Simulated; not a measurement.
Geometry relaxation, with input and output: Cu

- system: Cu (Fm-3m, 1 atom in the cell)
- method: DFT, PBEsol, PAW with the program's default frozen-core files, scalar-relativistic, no spin polarisation

The structure was built on a prototype by a generator; it need not be a known phase. It belongs to a series of runs on one base structure; here: bulk cell relaxed.

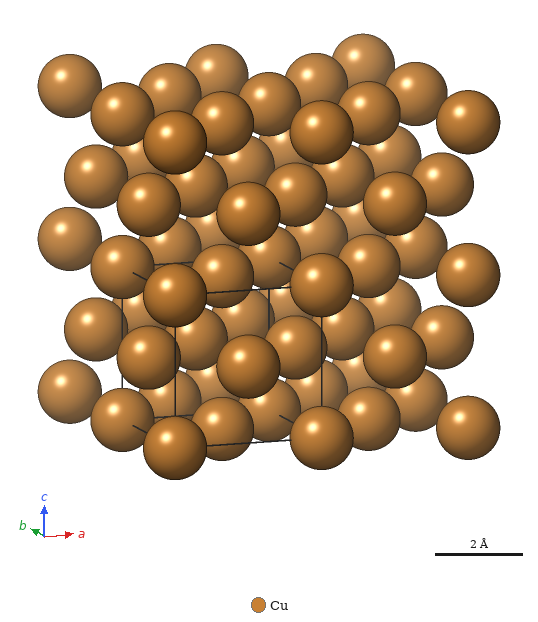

The structure as given in the input (spheres-only view of the cell 4 times as large as that of the calculation, set on its symmetry axes, repeated 2 × 2 × 2, seen slightly off an axis). An atom can appear more than once, as a periodic image.

### Input
```yaml
crystal:
  lattice:
    - [0.0, 1.8074791684, 1.8074791684]
    - [1.8074791684, 0.0, 1.8074791684]
    - [1.8074791684, 1.8074791684, 0.0]
  atoms:
    - { symbol: Cu, position: [0.0, 0.0, 0.0] }
kpoints:
  mp_grid: { grid: [21, 21, 21] }
scf:
  occupations: { method: fermi_dirac, width: 0.1 }
hamiltonian:
  xc: pbesol
  pseudopotentials: { kind: paw }
output:
  forces: true
  stress: true
relax:
  f_tol: 0.005
  max_steps: 40
  cell: {}
```

Launched with:
```bash
dft run input.yaml --threads 2 --pin off --max-ram 4096MiB --backend cpu --events-out ev --progress --plain --runs-dir out
```

### The program's output
```
Engine: dft, x86_64-unknown-linux-gnu
Pseudopotentials: kind: paw
Pseudopotential: Cu, paw, valence charge 19, recommended cutoff 420 eV (normal), Cu.paw
Functional definition: PBEsol
  exchange = pbesol_x
  correlation = pbesol_c
Crystal: 1 atoms, lattice volume = 11.810 Å³
Basis set: ecut = 420 eV, 259 PW (Γ), exchange–correlation on 36×36×36 points (8 copies of the dense FFT grid, shifted against one another)
Bands: 14, of which v1, the nominal top of the filled ones, is band 10 counted from 1 (9 counted from 0)
Symmetry: 48 space group operations
Space group: Fm-3m (ITA 225), of the structure as read, at distance tolerance 2.3e-5 Å
k-points: 286 of 9261
Non-local potential: Cu, projectors of the file, l = 0: 3, l = 1: 2, l = 2: 3, l = 3: 1
PAW form: soft (Blöchl's): semilocal exchange-correlation on the pseudo side does not see the compensation charge
PAW frozen core: Cu, regenerated for the run's functional, and the local potential with it (the file was generated under x = pbe(κ = 0.804, μ = 0.2195149727645171), c = pbe(β = 0.06672455060314922))
PAW one-centre angular grid: Cu, 590 points (default); XC on 64 Gauss nodes
Initial density: superposition of atomic densities (neutral atoms: chi_scale 0, normalization atom), corrected by the library's trained network
Initial wavefunctions: pseudopotential atomic-orbital guess
Functional: x = pbesol(κ = 0.804, μ = 0.12345679012345678), c = pbesol(β = 0.046)
SCF iter   1: F=—  HF=-6588.773337 eV  |F-HF|=—  |Δ(HF+E_count)|=         —  Δρ=2.13e-2  dr2=2.81e-2  ethr=1.77e-3  ⟨swp⟩=5.3  Hψ=19913  notcnv=0
preconditioner: auto → none  [metal: Δε(μ)=0.090 eV  Ē_g=16.891 eV  σ=0.100 eV  W_gap=0.22  n_scr=0 (ndim 8)  ℏωp=35.8 eV  f_vac=0.000  D(μ)=0.35/eV (n_scr^D=0)]
SCF iter   2: F=—  HF=-6588.766873 eV  |F-HF|=—  |Δ(HF+E_count)|=   6.46e-3  Δρ=8.75e-4  dr2=2.94e-5  ethr=1.48e-4  ⟨swp⟩=2.8  Hψ=8580  notcnv=0  defer=37
SCF iter   3: F=—  HF=-6588.766864 eV  |F-HF|=—  |Δ(HF+E_count)|=   8.89e-6  Δρ=9.74e-4  dr2=4.79e-5  ethr=1.55e-7  ⟨swp⟩=2.0  Hψ=6786  notcnv=0  defer=37
SCF iter   4: F=—  HF=-6588.766889 eV  |F-HF|=—  |Δ(HF+E_count)|=   2.47e-5  Δρ=8.53e-5  dr2=3.72e-7  ethr=1.55e-7  ⟨swp⟩=1.0  Hψ=3971  notcnv=0  defer=37
iter 5 did not close the SCF: its close was put off for the readings that it lacked (scf_convergence_deferred on its scf_iter line)
SCF iter   5: F=-6588.766889 eV  HF=-6588.766889 eV  |F-HF|=9.09e-11  |Δ(HF+E_count)|=   1.40e-7  Δρ=3.59e-6  dr2=8.35e-10  ethr=1.96e-9  ⟨swp⟩=1.6  Hψ=4920  notcnv=0  defer=37
SCF iter   6: F=-6588.766889 eV  HF=-6588.766889 eV  |F-HF|=3.64e-12  |Δ(HF+E_count)|=  5.97e-10  Δρ=3.23e-7  dr2=5.33e-12  ethr=4.39e-12  ⟨swp⟩=1.6  Hψ=12197  notcnv=0
SCF 1 converged in 6 iterations: F = -6588.766889 eV  dr2 = 5.33e-12
  greatest PAW one-centre occupation: 1.000 electrons in one spin orbital (limit 2), on the Cu atom at site 0 (counted from 0), in its partial waves of l = 0
relax step   1: F+E_penalty+E_count = -6588.76688875 eV  Δ(F+E_penalty+E_count) = +0.000e0 eV  max|allowed force component| = 0.000e0 eV/Å  Δτ_max = 0.0000 Å  P = -6.487 GPa  Ω = 11.810 Å³  (6 SCF iters, dr2 threshold 1.00e-7 eV, accepted)
Crystal: 1 atoms, lattice volume = 11.549 Å³
Basis set: ecut = 420 eV, 229 PW (Γ), exchange–correlation on 36×36×36 points (8 copies of the dense FFT grid, shifted against one another)
Initial density: handed on by an earlier stage of this run
Initial wavefunctions: those handed on with the density
iter 1 solved again at ethr=3.10e-5 eV; its pass at ethr=3.10e-3 eV (dr2=5.89e-3 eV) is discarded
SCF iter   1: F=—  HF=-6588.776373 eV  |F-HF|=—  |Δ(HF+E_count)|=         —  Δρ=8.90e-3  dr2=5.82e-3  ethr=3.10e-5  ⟨swp⟩=1.0  Hψ=25588  notcnv=0
preconditioner: auto → none  [metal: Δε(μ)=0.090 eV  Ē_g=17.210 eV  σ=0.100 eV  W_gap=0.22  n_scr=0 (ndim 8)  ℏωp=36.2 eV  f_vac=0.000  D(μ)=0.34/eV (n_scr^D=0)]
SCF iter   2: F=—  HF=-6588.775168 eV  |F-HF|=—  |Δ(HF+E_count)|=   1.21e-3  Δρ=6.79e-4  dr2=3.29e-5  ethr=3.06e-5  ⟨swp⟩=2.1  Hψ=5486  notcnv=0
SCF iter   3: F=—  HF=-6588.775116 eV  |F-HF|=—  |Δ(HF+E_count)|=   5.15e-5  Δρ=4.73e-4  dr2=2.12e-5  ethr=1.73e-7  ⟨swp⟩=2.0  Hψ=6506  notcnv=0
SCF iter   4: F=—  HF=-6588.775110 eV  |F-HF|=—  |Δ(HF+E_count)|=   6.35e-6  Δρ=5.44e-5  dr2=7.30e-8  ethr=1.12e-7  ⟨swp⟩=2.4  Hψ=5687  notcnv=0
iter 5 did not close the SCF: its close was put off for the readings that it lacked (scf_convergence_deferred on its scf_iter line)
SCF iter   5: F=-6588.775110 eV  HF=-6588.775110 eV  |F-HF|=1.71e-10  |Δ(HF+E_count)|=   2.83e-7  Δρ=1.19e-6  dr2=1.10e-10  ethr=3.84e-10  ⟨swp⟩=2.0  Hψ=6766  notcnv=0
SCF iter   6: F=-6588.775110 eV  HF=-6588.775110 eV  |F-HF|=0.00e0  |Δ(HF+E_count)|=  4.18e-11  Δρ=1.23e-7  dr2=7.85e-13  ethr=1.00e-12  ⟨swp⟩=1.3  Hψ=10884  notcnv=0
SCF 2 converged in 6 iterations: F = -6588.775110 eV  dr2 = 7.85e-13
relax step   2: F+E_penalty+E_count = -6588.77511040 eV  Δ(F+E_penalty+E_count) = -8.222e-3 eV  max|allowed force component| = 0.000e0 eV/Å  Δτ_max = 0.0000 Å  P = -3.312 GPa  Ω = 11.549 Å³  energy of the carried Pulay correction = +1.782e-4 eV  (6 SCF iters, dr2 threshold 1.00e-7 eV, accepted)
Crystal: 1 atoms, lattice volume = 11.289 Å³
iter 1 solved again at ethr=3.11e-5 eV; its pass at ethr=3.10e-3 eV (dr2=5.91e-3 eV) is discarded
SCF iter   1: F=—  HF=-6588.779068 eV  |F-HF|=—  |Δ(HF+E_count)|=         —  Δρ=9.04e-3  dr2=5.85e-3  ethr=3.11e-5  ⟨swp⟩=1.0  Hψ=25623  notcnv=0
preconditioner: auto → none  [metal: Δε(μ)=0.095 eV  Ē_g=17.486 eV  σ=0.100 eV  W_gap=0.23  n_scr=0 (ndim 8)  ℏωp=36.7 eV  f_vac=0.000  D(μ)=0.33/eV (n_scr^D=0)]
SCF iter   2: F=—  HF=-6588.777845 eV  |F-HF|=—  |Δ(HF+E_count)|=   1.22e-3  Δρ=6.97e-4  dr2=3.15e-5  ethr=3.08e-5  ⟨swp⟩=2.2  Hψ=5502  notcnv=0
SCF iter   3: F=—  HF=-6588.777791 eV  |F-HF|=—  |Δ(HF+E_count)|=   5.37e-5  Δρ=4.76e-4  dr2=2.10e-5  ethr=1.66e-7  ⟨swp⟩=2.0  Hψ=6526  notcnv=0
SCF iter   4: F=—  HF=-6588.777785 eV  |F-HF|=—  |Δ(HF+E_count)|=   6.23e-6  Δρ=5.83e-5  dr2=8.37e-8  ethr=1.10e-7  ⟨swp⟩=2.6  Hψ=5571  notcnv=0
iter 5 did not close the SCF: its close was put off for the readings that it lacked (scf_convergence_deferred on its scf_iter line)
SCF iter   5: F=-6588.777785 eV  HF=-6588.777785 eV  |F-HF|=1.82e-11  |Δ(HF+E_count)|=   3.56e-7  Δρ=1.32e-6  dr2=8.27e-11  ethr=4.40e-10  ⟨swp⟩=2.0  Hψ=6755  notcnv=0
SCF iter   6: F=-6588.777785 eV  HF=-6588.777785 eV  |F-HF|=2.73e-12  |Δ(HF+E_count)|=  4.18e-11  Δρ=1.35e-7  dr2=1.25e-12  ethr=1.00e-12  ⟨swp⟩=1.5  Hψ=10175  notcnv=0
SCF 3 converged in 6 iterations: F = -6588.777785 eV  dr2 = 1.25e-12
relax step   3: F+E_penalty+E_count = -6588.77778501 eV  Δ(F+E_penalty+E_count) = -2.675e-3 eV  max|allowed force component| = 0.000e0 eV/Å  Δτ_max = 0.0000 Å  P = +0.328 GPa  Ω = 11.289 Å³  energy of the carried Pulay correction = +3.599e-4 eV  (6 SCF iters, dr2 threshold 1.00e-7 eV, accepted)
Crystal: 1 atoms, lattice volume = 11.310 Å³
iter 1 solved again at ethr=2.31e-7 eV; its pass at ethr=3.10e-3 eV (dr2=4.38e-5 eV) is discarded
SCF iter   1: F=—  HF=-6588.777802 eV  |F-HF|=—  |Δ(HF+E_count)|=         —  Δρ=7.64e-4  dr2=4.20e-5  ethr=2.31e-7  ⟨swp⟩=1.7  Hψ=23264  notcnv=0
preconditioner: auto → none  [metal: Δε(μ)=0.089 eV  Ē_g=17.519 eV  σ=0.100 eV  W_gap=0.22  n_scr=0 (ndim 8)  ℏωp=36.6 eV  f_vac=0.000  D(μ)=0.33/eV (n_scr^D=0)]
SCF iter   2: F=—  HF=-6588.777793 eV  |F-HF|=—  |Δ(HF+E_count)|=   9.36e-6  Δρ=5.99e-5  dr2=2.19e-7  ethr=2.21e-7  ⟨swp⟩=2.2  Hψ=5495  notcnv=0
SCF iter   3: F=—  HF=-6588.777792 eV  |F-HF|=—  |Δ(HF+E_count)|=   3.62e-7  Δρ=4.01e-5  dr2=1.50e-7  ethr=1.15e-9  ⟨swp⟩=2.0  Hψ=6598  notcnv=0
iter 4 did not close the SCF: its close was put off for the readings that it lacked (scf_convergence_deferred on its scf_iter line)
SCF iter   4: F=-6588.777792 eV  HF=-6588.777792 eV  |F-HF|=2.12e-9  |Δ(HF+E_count)|=   3.87e-8  Δρ=5.40e-6  dr2=6.99e-10  ethr=7.90e-10  ⟨swp⟩=2.5  Hψ=5469  notcnv=0
iter 5 did not close the SCF: its close was put off for the readings that it lacked (scf_convergence_deferred on its scf_iter line)
SCF iter   5: F=-6588.777792 eV  HF=-6588.777792 eV  |F-HF|=1.18e-11  |Δ(HF+E_count)|=   3.03e-9  Δρ=2.69e-7  dr2=5.80e-12  ethr=3.68e-12  ⟨swp⟩=2.0  Hψ=6756  notcnv=0
SCF iter   6: F=-6588.777792 eV  HF=-6588.777792 eV  |F-HF|=9.09e-13  |Δ(HF+E_count)|=  1.82e-12  Δρ=1.57e-8  dr2=1.52e-14  ethr=1.00e-12  ⟨swp⟩=1.0  Hψ=9216  notcnv=0
SCF 4 converged in 6 iterations: F = -6588.777792 eV  dr2 = 1.52e-14
relax step   4: F+E_penalty+E_count = -6588.77779214 eV  Δ(F+E_penalty+E_count) = -7.126e-6 eV  max|allowed force component| = 0.000e0 eV/Å  Δτ_max = 0.0000 Å  P = +0.004 GPa  Ω = 11.310 Å³  energy of the carried Pulay correction = +3.445e-4 eV  (6 SCF iters, dr2 threshold 1.00e-7 eV, accepted)
Initial wavefunctions: pseudopotential atomic-orbital guess (no wavefunctions were taken with the density)
iter 1 solved again at ethr=1.19e-9 eV; its pass at ethr=3.10e-3 eV (dr2=2.26e-7 eV) is discarded
SCF iter   1: F=—  HF=-6588.777380 eV  |F-HF|=—  |Δ(HF+E_count)|=         —  Δρ=1.13e-4  dr2=1.94e-7  ethr=1.19e-9  ⟨swp⟩=3.5  Hψ=32765  notcnv=0
preconditioner: auto → none  [metal: Δε(μ)=0.089 eV  Ē_g=17.515 eV  σ=0.100 eV  W_gap=0.22  n_scr=0 (ndim 8)  ℏωp=36.6 eV  f_vac=0.000  D(μ)=0.33/eV (n_scr^D=0)]
SCF iter   2: F=—  HF=-6588.777379 eV  |F-HF|=—  |Δ(HF+E_count)|=   5.46e-7  Δρ=7.12e-5  dr2=2.38e-7  ethr=1.02e-9  ⟨swp⟩=2.0  Hψ=6594  notcnv=0
SCF iter   3: F=—  HF=-6588.777379 eV  |F-HF|=—  |Δ(HF+E_count)|=   5.24e-8  Δρ=2.95e-5  dr2=4.19e-8  ethr=1.02e-9  ⟨swp⟩=2.3  Hψ=5232  notcnv=0
SCF iter   4: F=—  HF=-6588.777379 eV  |F-HF|=—  |Δ(HF+E_count)|=   1.43e-8  Δρ=2.97e-6  dr2=2.07e-10  ethr=2.20e-10  ⟨swp⟩=2.1  Hψ=5587  notcnv=0
iter 5 did not close the SCF: its close was put off for the readings that it lacked (scf_convergence_deferred on its scf_iter line)
SCF iter   5: F=-6588.777379 eV  HF=-6588.777379 eV  |F-HF|=9.09e-13  |Δ(HF+E_count)|=  1.79e-10  Δρ=5.47e-8  dr2=1.42e-13  ethr=1.09e-12  ⟨swp⟩=2.5  Hψ=7024  notcnv=0
SCF iter   6: F=-6588.777379 eV  HF=-6588.777379 eV  |F-HF|=1.82e-12  |Δ(HF+E_count)|=  9.09e-13  Δρ=8.80e-9  dr2=1.47e-15  ethr=1.00e-12  ⟨swp⟩=3.0  Hψ=14027  notcnv=0
SCF 5 converged in 6 iterations: F = -6588.777379 eV  dr2 = 1.47e-15
relax step   5: F+E_penalty+E_count = -6588.77737943 eV  Δ(F+E_penalty+E_count) = +4.127e-4 eV  max|allowed force component| = 0.000e0 eV/Å  Δτ_max = 0.0000 Å  P = +0.043 GPa  Ω = 11.310 Å³  stress off target by 4.33e-2 GPa  SCF on the basis re-selected at this cell (its energy is not comparable with the rows above)  (6 SCF iters)
```

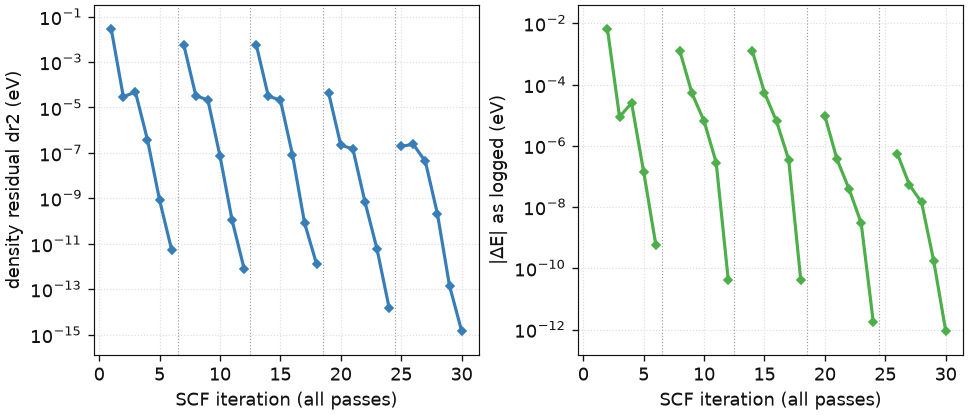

Convergence of the self-consistent field: density residual dr2 and size of the energy change against the SCF iteration. The dotted lines part the SCF passes of the relaxation: geometry steps, rejected trials and re-solves on a re-selected basis. The 5 passes take 6 iterations each, 30 in all.

```
basis re-selected at this cell: Δ(F+E_penalty+E_count) = +4.127e-4 eV, ΔP = +0.040 GPa vs the last step (what re-selecting the basis moved, of the pressure what is left beyond the Pulay correction that the steps carried, after the strain that the cell walked since its last selection, with what the two solves' SCF thresholds leave and, on support functions, any second-order correction that the steps lacked; it is no measure of the basis error at this ecutwfc). This SCF's stress stands 4.33e-2 GPa from its target on what of the cell is left free (relax.cell.stress_tol is 5.00e-2 GPa) and its largest allowed force component is 0.00e0 eV/Å (relax.f_tol is 5.00e-3 eV/Å): within both
SCF converged after 6 iterations
Free energy (F): -6588.777379 eV
Harris-Foulkes:  -6588.777379 eV  (|F-HF|=1.82e-12)
Internal energy: -6588.766806 eV  (E = F + TS)
E sigma→0 (E₀):  -6588.772093 eV
Entropy (-TS):   -0.010573 eV (-10.573 meV/atom)
Fermi energy:    17.568396 eV
--- Per-component energies (eV) ---
  E_band       = -345.521017
  E_kinetic    = 300.636046
  E_local      = -3969.315887  (includes V_loc(G=0)·N_el)
  E_nonlocal   = 390.991707
  E_hartree    = 1748.188148
  E_xc         = -89.412140
  E_vxc        = -115.903677  (∫ρ·V_xc dr)
  E_paw        = -1625.733370  (= ΣΔE_a)
  E_vpaw       = -448.305718  (= ΣTr[D̂ρ^β])
  E_aug_tail   = 0.000217  (compensation charges beyond the density's cutoff)
  E_ewald      = -3344.327729
  E_core_change = 0.206202  (= ΣΔE_core)
  E_smearing   = -0.010573  (= −TS)
  E_closure    = 0.000000  (closes the sum)
  Σ components = -6588.777379   (vs F -6588.777379, Δ=0.00e0)
--- Forces (eV/Å), atoms counted from 1 ---
  atom   1  Cu    -0.00000000     0.00000000     0.00000000
  max |Σ_I F_I| component: 5.75e-32 eV/Å
--- Stress (GPa, compression-positive) ---
        0.043310      -0.000000       0.000000
       -0.000000       0.043310      -0.000000
        0.000000      -0.000000       0.043310
  P = ⅓ Tr σ = 0.0433 GPa (0.433 kbar)
--- Relaxed structure (4 steps of the walk, 4 accepted, 1 SCFs on fresh bases) ---
  F+E_penalty+E_count = -6588.77737943 eV   max|allowed force component| = 0.000e0 eV/Å   (the final SCF, on the basis selected at the relaxed cell)
  cell:  # Å, volume = 11.3104 Å³
    - [8.439209876168003e-35, 1.7816256477496497, 1.7816256477496497]
    - [1.7816256477496497, 2.3088404577373455e-34, 1.7816256477496497]
    - [1.7816256477496497, 1.7816256477496497, -1.2738430082238975e-34]
  atoms:
    - { symbol: Cu, position: [0.0, 0.0, 0.0] }
```

### Trajectory as extended XYZ (Å, eV, eV/Å), 5 frames, from step=1 to step=5
```
1
Lattice="0.0000 1.8075 1.8075 1.8075 0.0000 1.8075 1.8075 1.8075 0.0000" Properties=species:S:1:pos:R:3:forces:R:3 step=1 energy=-6588.76689 pressure_GPa=-6.49
Cu    0.0000    0.0000    0.0000    0.0000   0.0000   0.0000
1
Lattice="0.0000 1.7941 1.7941 1.7941 0.0000 1.7941 1.7941 1.7941 0.0000" Properties=species:S:1:pos:R:3:forces:R:3 step=2 energy=-6588.77511 pressure_GPa=-3.31
Cu    0.0000    0.0000    0.0000    0.0000   0.0000   0.0000
1
Lattice="0.0000 1.7805 1.7805 1.7805 0.0000 1.7805 1.7805 1.7805 0.0000" Properties=species:S:1:pos:R:3:forces:R:3 step=3 energy=-6588.77779 pressure_GPa=0.33
Cu    0.0000    0.0000    0.0000    0.0000   0.0000   0.0000
1
Lattice="0.0000 1.7816 1.7816 1.7816 0.0000 1.7816 1.7816 1.7816 0.0000" Properties=species:S:1:pos:R:3:forces:R:3 step=4 energy=-6588.77779 pressure_GPa=0.00
Cu    0.0000    0.0000    0.0000    0.0000   0.0000   0.0000
1
Lattice="0.0000 1.7816 1.7816 1.7816 0.0000 1.7816 1.7816 1.7816 0.0000" Properties=species:S:1:pos:R:3:forces:R:3 step=5 energy=-6588.77738 pressure_GPa=0.04
Cu    0.0000    0.0000    0.0000    0.0000   0.0000   0.0000
```

### Results in brief

- outcome: converged
- space group (tolerance 0.01 Å): Fm-3m (225)
- electrons treated: 19
- free energy: −6588.7774 eV
- Fermi energy: 17.568 eV
- pressure: 0.04 GPa
- final volume: 11.31 Å³
- largest force (length of the vector) at the end: under 0.001 eV/Å
- final cell: a = 2.520 Å, b = 2.520 Å, c = 2.520 Å, α = 60.00°, β = 60.00°, γ = 60.00°
- hardware: 2 threads of Intel Xeon (Granite Rapids), 64 GiB of memory available, shared host
- wall time: 3.5 s (CPU time 6.2 s)
- peak memory: 0.36 GiB
